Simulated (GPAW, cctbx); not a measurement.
# Convergence of structure factors with the k-point mesh: PtTe

PtTe in the hexagonal space group P6₃/mmc, a = 3.732 Å and c = 7.252 Å. Three structure factors of the conventional cell, by PBE in GPAW, with meshes from 2 × 2 × 1 to 7 × 7 × 3 at a cutoff of 450 eV. The cell and the atoms were relaxed with PBE first.

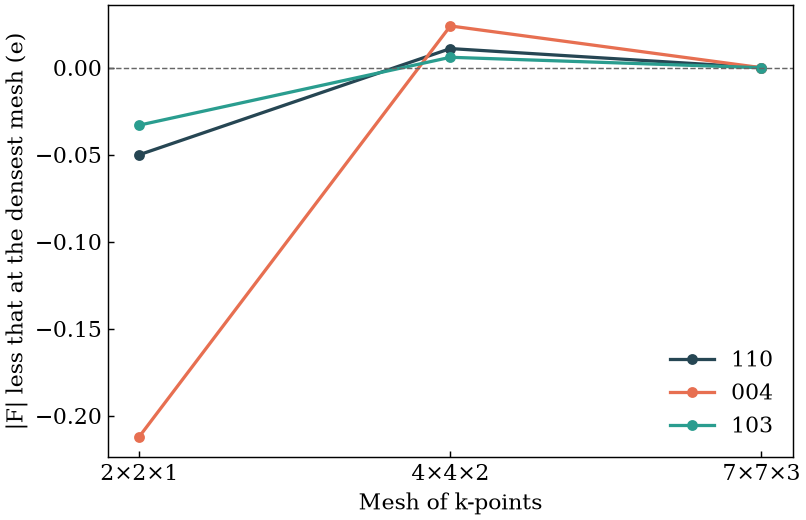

At 2 × 2 × 1 the worst of the three is off by 0.212 e from the last run. At 4 × 4 × 2, the last step before it, the difference is 0.024 e at most. Bonding changes these structure factors by 0.28, 0.25 and 0.23 e, against which the error of the coarsest run isn't small.

Unless a measurement is named, the values are calculated.

Run times and hardware (TePt), on shared hosts:

| program | run | level | atoms | k-mesh | cutoff | hardware | runs | wall time |
| --- | --- | --- | --- | --- | --- | --- | --- | --- |
| GPAW | SCF and density | PBE | 4 | 7×7×3 | 450 eV | 4 MPI ranks of Arm Neoverse N1 | 1 | 17 s |
| cctbx | structure factors | – | – | – | – | 1 thread of Arm Neoverse N1 | 3 | 0.49 to 0.52 s each |
| GPAW | SCF and density | PBE | 4 | 2×2×1 | 450 eV | 4 MPI ranks of Arm Neoverse N1 | 1 | 12 s |
| GPAW | SCF and density | PBE | 4 | 4×4×2 | 450 eV | 4 MPI ranks of Arm Neoverse N1 | 1 | 13 s |

Each time is that of one step. Some steps read the files of earlier runs, which need not all be listed here.
